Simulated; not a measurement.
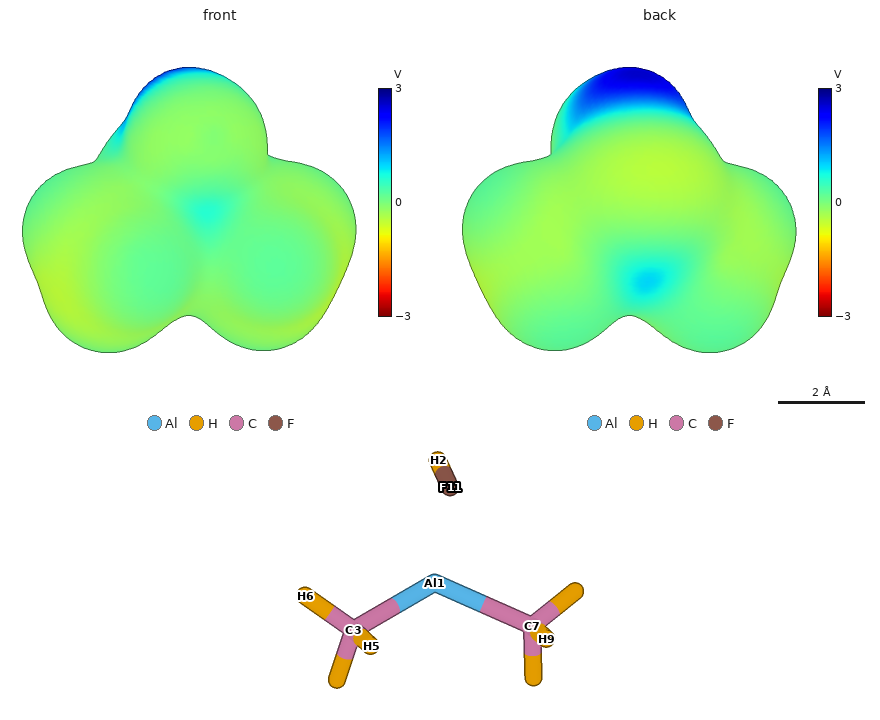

The picture shows: C2H6Al···HF (doublet). The electrostatic potential painted on the density surface at 0.001 e/bohr³, seen from the front and from behind; the colour scale runs from red (negative) to blue (positive). The bare structure is drawn below in the same view.

The calculation used UKS r2SCAN-D4/cc-pVDZ.

```csv
atom,x (Å),y (Å),z (Å)
Al,0.0251,-0.6293,-0.0742
H,-0.0579,-0.3449,2.2169
C,1.7254,0.0595,-0.8171
H,1.9676,-0.4476,-1.7695
H,1.6313,1.1388,-1.0441
H,2.5937,-0.0732,-0.1505
C,-1.6909,-0.1347,-0.9275
H,-2.5841,-0.4225,-0.3495
H,-1.7284,0.9593,-1.0900
H,-1.7802,-0.6080,-1.9224
F,-0.1017,0.5025,1.7764
```

Question: Which sites attract a positive test charge, and which a negative one?

Answer: A positive charge is drawn to the negative regions and a negative charge to the positive ones. The most negative region (about −0.5 V, or −12 kcal/mol for a unit charge) lies over Al1, C3 and C7, the most positive (about +2.5 V, or +58 kcal/mol for a unit charge) over H2.

The r2SCAN-D4/cc-pVDZ relaxation behind this (11 atoms in its input) needed 77 s of wall time on 4 threads of Intel Xeon Platinum 8223CL (Skylake/Cascade Lake), with a peak memory of 0.3 GiB. The host was shared, and the program was a development build.
